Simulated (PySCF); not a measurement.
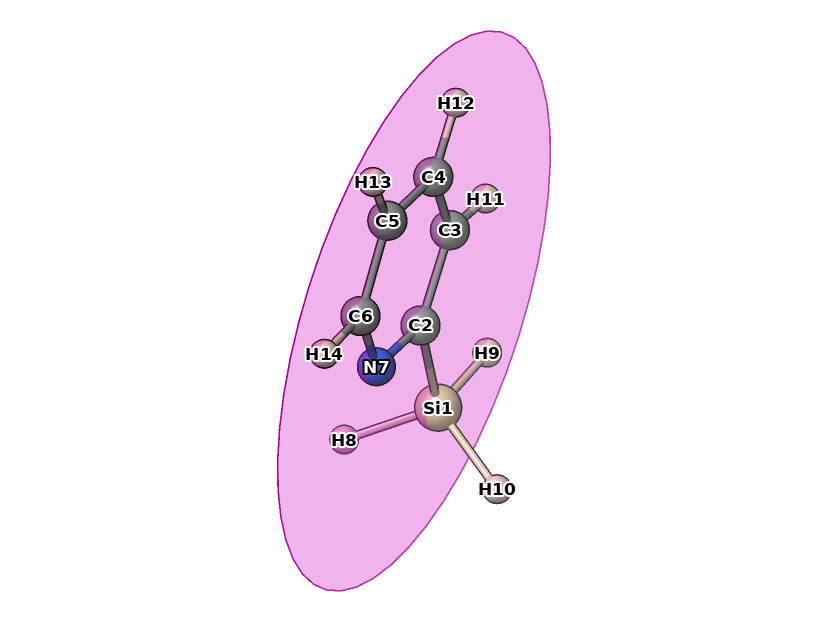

A disc through the centre of mass is drawn in. Distant atoms are faded towards the background colour. Computed geometry: GFN2-xTB optimisation. No frequency run is at hand to confirm it as a minimum.

> Is the plane of the disc a mirror plane of the structure?

Yes. The reflection leaves Si1, C2, C3, C4, C5, C6, N7, H9, H11, H12, H13, H14 in place and moves H8 ↔ H10. The point group is Cs.

Time and hardware: the PBE0/pcSseg-1 NMR shielding run behind this (14 atoms in its input) took 37 s of wall time on one thread of Arm Neoverse N1, with a peak memory of 0.73 GiB. The host was shared with other jobs.
